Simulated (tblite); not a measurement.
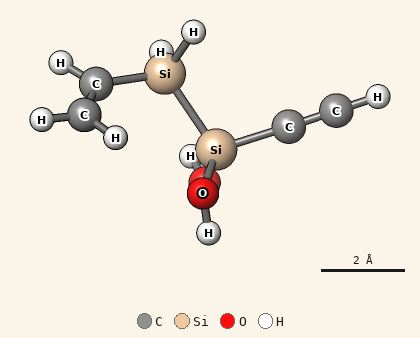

Fig. 1: The structure as given in the input (ball-and-stick view, seen at a tilt). Bond lengths as drawn: C–C 1.21 to 1.33 Å, C–H 1.06 to 1.11 Å, C–Si 1.82 to 1.84 Å, H–O 0.99 to 1.00 Å, H–Si 1.48 to 1.49 Å, O–Si 1.71 to 1.74 Å and Si–Si 2.21 Å.

## Run report: C₄H₈O₂Si₂, geometry relaxation

The run: geometry relaxation of C₄H₈O₂Si₂, SMILES C#C[Si](O)(O)[SiH2]C=C. Method and program: GFN2-xTB geometry optimisation, gas phase (tblite 0.8.0).

Input
```
{"job": {"kind": "relax", "xc": "GFN2-xTB", "basis": "xTB"}, "charge": 0, "multiplicity": 1}
C     -2.933300     1.641200     1.530100
C     -2.208300     1.009800     0.793500
Si    -1.071600     0.066900    -0.301100
O     -1.884100    -1.378900    -0.811200
O     -0.630700     1.019300    -1.656200
Si     0.676200    -0.488900     0.936400
C      2.210000    -0.740900    -0.006600
C      2.632900     0.015800    -1.010300
H     -3.575700     2.186500     2.176900
H     -1.703000    -2.134600    -0.190100
H     -1.254400     0.839600    -2.423100
H      0.932500     0.602800     1.911500
H      0.300600    -1.714300     1.674500
H      2.855700    -1.594200     0.277100
H      3.566000    -0.196100    -1.540500
H      2.079500     0.875000    -1.372400
```

The first line tells a small driver script what to run in tblite; the rest is the geometry in Å.

Run on 1 CPU thread, shared host.

Launched with:
```bash
OMP_NUM_THREADS=1 python <driver script> task.json out
```

Output
```
step      E/eV     max force
  0    -657.78430    2.681
  1    -658.05822    2.712
  2    -657.99828    5.492
  3    -658.17167    0.741
  4    -658.19394    0.435
  5    -658.23014    0.844
  6    -658.24617    0.465
  7    -658.26015    0.295
  8    -658.27263    0.363
  9    -658.28498    0.386
 10    -658.29500    0.359
 11    -658.30153    0.284
 12    -658.30606    0.194
 13    -658.31000    0.166
 14    -658.31332    0.207
 15    -658.31664    0.234
 16    -658.31982    0.197
 17    -658.32292    0.211
 18    -658.32629    0.209
 19    -658.33001    0.218
 20    -658.33380    0.155
 21    -658.33729    0.195
 22    -658.34052    0.166
 23    -658.34293    0.173
 24    -658.34499    0.107
 25    -658.34673    0.128
 26    -658.34901    0.135
 27    -658.35034    0.130
 28    -658.35204    0.103
 29    -658.35341    0.115
 30    -658.35510    0.150
 31    -658.35646    0.112
 32    -658.35728    0.058
 33    -658.35779    0.062
 34    -658.35838    0.089
 35    -658.35919    0.119
 36    -658.36021    0.090
 37    -658.36107    0.054
 38    -658.36137    0.049
 39    -658.36204    0.093
 40    -658.36277    0.105
 41    -658.36345    0.064
 42    -658.36381    0.046
 43    -658.36406    0.037
 44    -658.36438    0.067
 45    -658.36479    0.076
 46    -658.36512    0.049
 47    -658.36531    0.030
 48    -658.36544    0.027
 49    -658.36560    0.043
 50    -658.36580    0.050
 51    -658.36597    0.033
 52    -658.36608    0.031
 53    -658.36619    0.028
 54    -658.36635    0.040
 55    -658.36657    0.046
 56    -658.36677    0.037
 57    -658.36691    0.039
 58    -658.36701    0.035
 59    -658.36715    0.040
 60    -658.36736    0.050
 61    -658.36757    0.040
 62    -658.36773    0.039
 63    -658.36785    0.035
 64    -658.36797    0.031
 65    -658.36812    0.037
 66    -658.36825    0.026
 67    -658.36834    0.027
 68    -658.36843    0.025
 69    -658.36857    0.039
 70    -658.36875    0.044
 71    -658.36892    0.032
 72    -658.36905    0.035
 73    -658.36917    0.031
 74    -658.36933    0.039
 75    -658.36951    0.043
 76    -658.36968    0.030
 77    -658.36981    0.034
 78    -658.36993    0.032
 79    -658.37007    0.033
 80    -658.37027    0.050
 81    -658.37053    0.046
 82    -658.37081    0.049
 83    -658.37101    0.027
 84    -658.37114    0.028
 85    -658.37127    0.029
 86    -658.37146    0.028
 87    -658.37177    0.027
 88    -658.37202    0.033
 89    -658.37215    0.026
 90    -658.37223    0.024
 91    -658.37228    0.018
 92    -658.37234    0.016
 93    -658.37240    0.017
 94    -658.37248    0.020
 95    -658.37260    0.027
 96    -658.37273    0.026
 97    -658.37285    0.029
 98    -658.37297    0.033
 99    -658.37313    0.032
100    -658.37341    0.044
101    -658.37377    0.047
102    -658.37399    0.034
103    -658.37399    0.077
104    -658.37435    0.049
105    -658.37449    0.042
106    -658.37473    0.069
107    -658.37494    0.063
108    -658.37511    0.036
109    -658.37521    0.019
110    -658.37527    0.023
111    -658.37538    0.031
112    -658.37555    0.045
113    -658.37569    0.044
114    -658.37578    0.040
115    -658.37583    0.028
116    -658.37587    0.027
117    -658.37589    0.017
118    -658.37596    0.019
119    -658.37600    0.028
120    -658.37608    0.025
121    -658.37616    0.020
122    -658.37624    0.019
123    -658.37630    0.017
124    -658.37634    0.018
125    -658.37639    0.017
126    -658.37646    0.021
127    -658.37656    0.033
128    -658.37670    0.035
129    -658.37683    0.024
130    -658.37691    0.019
131    -658.37695    0.014
132    -658.37698    0.011
133    -658.37700    0.016
134    -658.37704    0.020
135    -658.37708    0.023
136    -658.37715    0.026
137    -658.37722    0.022
138    -658.37730    0.016
139    -658.37737    0.017
140    -658.37741    0.018
141    -658.37744    0.018
142    -658.37747    0.011
143    -658.37749    0.011
144    -658.37751    0.012
145    -658.37753    0.012
146    -658.37754    0.007
```

Trajectory as extended XYZ (Å, eV, eV/Å), 7 of the 147 frames kept, from step=0 to step=146
```
16
Properties=species:S:1:pos:R:3:forces:R:3 step=0 energy=-657.78430
C    -2.9333    1.6412    1.5301    0.3180  -0.3160  -0.3640
C    -2.2083    1.0098    0.7935   -1.1050   0.7970   0.6240
Si   -1.0716    0.0669   -0.3011   -0.8300  -0.2860  -2.4360
O    -1.8841   -1.3789   -0.8112    1.1690   0.3770   1.4030
O    -0.6307    1.0193   -1.6562   -2.0430  -1.7350  -0.0570
Si    0.6762   -0.4889    0.9364   -0.1230   0.3260   1.5320
C     2.2100   -0.7409   -0.0066    1.7620  -0.8180  -0.6330
C     2.6329    0.0158   -1.0103    0.3020   0.0250  -0.3120
H    -3.5757    2.1865    2.1769    0.2470  -0.1820  -0.1970
H    -1.7030   -2.1346   -0.1901   -0.4780   1.2330  -1.1600
H    -1.2544    0.8396   -2.4231    1.2540   0.4990   1.3280
H     0.9325    0.6028    1.9115   -0.0210  -0.2820  -0.0100
H     0.3006   -1.7143    1.6745    0.1940  -0.0220   0.0980
H     2.8557   -1.5942    0.2771   -0.3430   0.4580  -0.1490
H     3.5660   -0.1961   -1.5405   -0.3450   0.1310   0.2100
H     2.0795    0.8750   -1.3724    0.0410  -0.2060   0.1220
16
Properties=species:S:1:pos:R:3:forces:R:3 step=24 energy=-658.34499
C    -3.0089    1.6435    1.4946    0.0260  -0.0410  -0.0160
C    -2.3345    0.9992    0.7359   -0.0450  -0.0070   0.0820
Si   -1.1014    0.0308   -0.2704    0.0580  -0.0460  -0.0020
O    -1.8326   -1.2983   -0.9018    0.0120   0.0700   0.0210
O    -0.7109    0.8978   -1.5892    0.0400   0.0070  -0.0160
Si    0.7490   -0.4574    1.0068    0.0620  -0.0290  -0.0070
C     2.3163   -0.7484   -0.0064   -0.0320   0.0190   0.0350
C     2.6852   -0.0016   -1.0374    0.0020  -0.0320   0.0570
H    -3.6153    2.2027    2.1456   -0.0710   0.0460   0.0120
H    -2.0774   -2.0272   -0.3452   -0.0700  -0.0600   0.0410
H    -1.2833    0.8301   -2.3500    0.0360   0.0350  -0.0410
H     1.0459    0.5856    2.0069   -0.0510  -0.0600  -0.0520
H     0.5305   -1.7160    1.7664    0.0060   0.1020  -0.0310
H     2.9467   -1.5795    0.2952    0.0200   0.0520  -0.0860
H     3.5917   -0.1918   -1.5961   -0.0350   0.0420   0.0070
H     2.0913    0.8394   -1.3662    0.0410  -0.0980  -0.0040
16
Properties=species:S:1:pos:R:3:forces:R:3 step=49 energy=-658.36560
C    -3.0715    1.6157    1.4731    0.0110  -0.0130  -0.0220
C    -2.3366    0.9767    0.7678    0.0060   0.0180   0.0190
Si   -1.0957    0.0003   -0.2329   -0.0250   0.0080  -0.0010
O    -1.8956   -1.2860   -0.8668    0.0150   0.0040  -0.0120
O    -0.6251    0.8612   -1.5285    0.0170   0.0040  -0.0030
Si    0.7856   -0.4906    0.9897    0.0380  -0.0190   0.0090
C     2.3605   -0.7504   -0.0190   -0.0020   0.0060   0.0030
C     2.7004   -0.0116   -1.0645   -0.0060   0.0000   0.0080
H    -3.7277    2.1773    2.0752   -0.0060  -0.0060  -0.0050
H    -2.3067   -1.9358   -0.3079   -0.0050  -0.0060   0.0140
H    -1.1806    0.9096   -2.3025   -0.0160   0.0020  -0.0050
H     1.0569    0.5851    1.9577    0.0020  -0.0140   0.0210
H     0.6038   -1.7240    1.7868   -0.0050   0.0170  -0.0130
H     3.0389   -1.5374    0.2926   -0.0150   0.0010   0.0120
H     3.6209   -0.1634   -1.6104   -0.0180   0.0090  -0.0090
H     2.0648    0.7824   -1.4221    0.0070  -0.0100  -0.0160
16
Properties=species:S:1:pos:R:3:forces:R:3 step=73 energy=-658.36917
C    -3.1045    1.6100    1.4401    0.0040   0.0120   0.0140
C    -2.3148    1.0045    0.7659    0.0000  -0.0060  -0.0100
Si   -1.0652    0.0265   -0.2221    0.0120   0.0010   0.0040
O    -1.8700   -1.2672   -0.8366   -0.0120   0.0040   0.0100
O    -0.5977    0.8739   -1.5289   -0.0130   0.0020   0.0040
Si    0.8054   -0.5040    1.0040   -0.0170   0.0110   0.0080
C     2.3810   -0.7321   -0.0074    0.0020  -0.0120  -0.0020
C     2.6784   -0.0303   -1.0903   -0.0190  -0.0190  -0.0150
H    -3.7948    2.1484    2.0250   -0.0010   0.0010  -0.0070
H    -2.3087   -1.8826   -0.2591    0.0050  -0.0120  -0.0170
H    -1.1794    0.9498   -2.2823    0.0140  -0.0040   0.0120
H     1.0721    0.5188    2.0293    0.0010  -0.0030   0.0050
H     0.6019   -1.7681    1.7457    0.0070   0.0070  -0.0100
H     3.0894   -1.4810    0.3287    0.0090  -0.0060   0.0140
H     3.5904   -0.1798   -1.6503    0.0080   0.0200   0.0100
H     2.0087    0.7222   -1.4730   -0.0010   0.0040  -0.0190
16
Properties=species:S:1:pos:R:3:forces:R:3 step=97 energy=-658.37285
C    -3.1262    1.6399    1.4315   -0.0020  -0.0090  -0.0190
C    -2.3215    1.0214    0.7873    0.0070  -0.0010  -0.0020
Si   -1.0583    0.0495   -0.1908   -0.0050  -0.0130  -0.0050
O    -1.8571   -1.2320   -0.8384   -0.0100  -0.0200   0.0130
O    -0.5823    0.9149   -1.4833   -0.0030   0.0060   0.0000
Si    0.8095   -0.5292    1.0147    0.0120   0.0110  -0.0050
C     2.3975   -0.6994    0.0089    0.0000   0.0110   0.0050
C     2.6379   -0.0739   -1.1337   -0.0050  -0.0040   0.0100
H    -3.8400    2.1839    1.9824    0.0190  -0.0010   0.0110
H    -2.2476   -1.8991   -0.2838    0.0030   0.0230  -0.0170
H    -1.1491    0.9781   -2.2485   -0.0060   0.0060   0.0040
H     1.0775    0.4306    2.0981   -0.0070   0.0120   0.0070
H     0.6050   -1.8318    1.6865    0.0070  -0.0050  -0.0060
H     3.1716   -1.3414    0.4160    0.0010  -0.0060  -0.0040
H     3.5671   -0.1822   -1.6752   -0.0010   0.0000   0.0140
H     1.9084    0.5797   -1.5831   -0.0100  -0.0120  -0.0070
16
Properties=species:S:1:pos:R:3:forces:R:3 step=122 energy=-658.37624
C    -3.0868    1.6405    1.4379    0.0060  -0.0140  -0.0060
C    -2.3083    1.0032    0.7800   -0.0040   0.0010   0.0050
Si   -1.0552    0.0315   -0.2097   -0.0010   0.0040  -0.0020
O    -1.8537   -1.2390   -0.8772    0.0010   0.0160  -0.0010
O    -0.5756    0.9246   -1.4825    0.0100  -0.0080   0.0070
Si    0.8004   -0.5416    1.0187   -0.0040  -0.0010  -0.0110
C     2.4131   -0.6471    0.0471    0.0060  -0.0040   0.0030
C     2.6095   -0.1209   -1.1524   -0.0010  -0.0010   0.0050
H    -3.7753    2.1974    2.0071   -0.0010   0.0020   0.0060
H    -2.2662   -1.9022   -0.3351   -0.0040  -0.0030   0.0040
H    -1.1661    1.0726   -2.2175   -0.0060  -0.0090   0.0020
H     1.0128    0.4009    2.1302    0.0040   0.0090   0.0010
H     0.6224   -1.8624    1.6635   -0.0070   0.0040  -0.0170
H     3.2393   -1.1668    0.5215   -0.0060   0.0090   0.0040
H     3.5554   -0.1882   -1.6706    0.0040  -0.0040  -0.0030
H     1.8267    0.4063   -1.6724    0.0040  -0.0010   0.0020
16
Properties=species:S:1:pos:R:3:forces:R:3 step=146 energy=-658.37754
C    -3.0779    1.6265    1.4676    0.0010   0.0060  -0.0030
C    -2.3045    1.0096    0.7848    0.0000   0.0010   0.0000
Si   -1.0606    0.0454   -0.2232    0.0050  -0.0010   0.0020
O    -1.8710   -1.2189   -0.8878    0.0000   0.0000  -0.0020
O    -0.5829    0.9340   -1.4990    0.0020  -0.0010   0.0020
Si    0.7921   -0.5362    1.0032   -0.0010   0.0060   0.0010
C     2.4270   -0.6094    0.0678    0.0010   0.0030  -0.0050
C     2.6230   -0.1570   -1.1613   -0.0020   0.0010   0.0010
H    -3.7595    2.1725    2.0554   -0.0020  -0.0030   0.0040
H    -2.2898   -1.8767   -0.3437    0.0000   0.0000   0.0000
H    -1.1763    1.0761   -2.2330    0.0000  -0.0020   0.0000
H     0.9847    0.3818    2.1394   -0.0040  -0.0010  -0.0020
H     0.6112   -1.8741    1.6096   -0.0010  -0.0050   0.0030
H     3.2681   -1.0481    0.5948   -0.0010   0.0000  -0.0030
H     3.5828   -0.2096   -1.6555   -0.0030   0.0010   0.0000
H     1.8262    0.2930   -1.7306    0.0050  -0.0050   0.0020
```

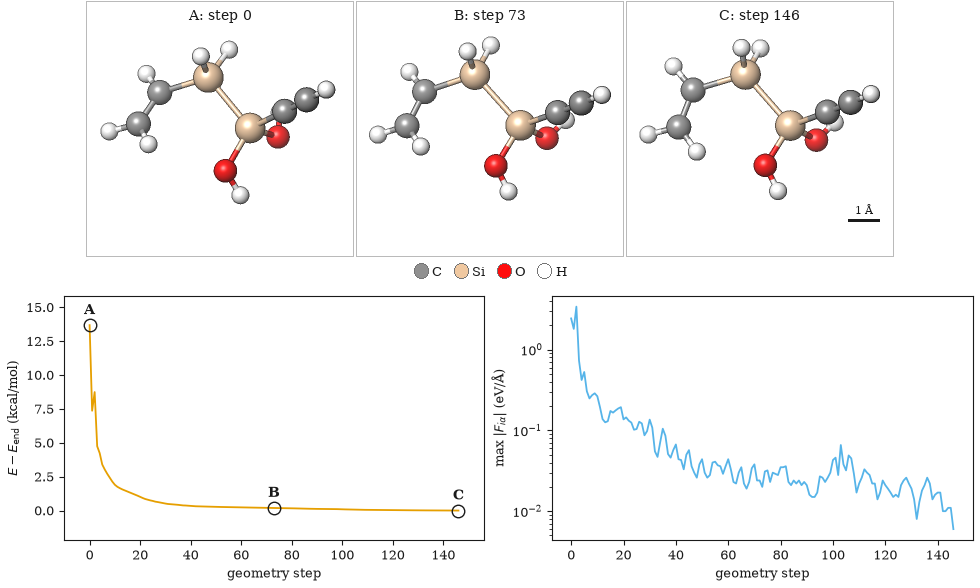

Fig. 2: Frames of the relaxation (ball-and-stick view, seen at a tilt) above the curves, on which the letters mark them (steps are counted from 0).

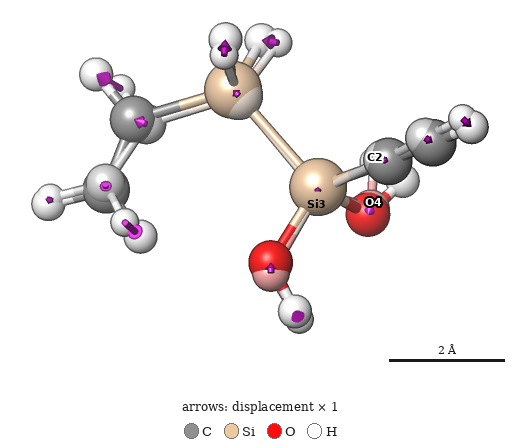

Fig. 3: Start (faint) and end (solid) with the displacements as pink arrows, at true length (ball-and-stick view, seen at a tilt). The two geometries are laid on each other by the best rigid fit. H14 moves most after the best rigid fit: 0.75 Å. By element the largest moves are H 0.75 Å, C 0.26 Å, O 0.19 Å, Si 0.14 Å. Among the contacts that change: Si3–O4 1.735 → 1.642 Å, Si3–O5 1.714 → 1.626 Å, Si3–Si6 2.212 → 2.297 Å, Si6–C7 1.818 → 1.885 Å. Among the angles that change: Si3–O5–H11 110.1° → 120.1°, Si3–O4–H10 111.4° → 121.2°, O4–Si3–O5 110.6° → 104.4°. After 146 geometry steps the energy has fallen by 13.7 kcal/mol. The largest force component goes from 2.4 to 0.006 eV/Å. (Atoms are counted from 1 in the order of the input.)

Key numbers

```tsv
quantity	value
outcome	converged
total energy	−658.3775 eV
wall time	3.8 s
peak memory	0.18 GiB
```

Hardware: one thread of Intel Xeon at 2.5 GHz. The machine was shared with other jobs.
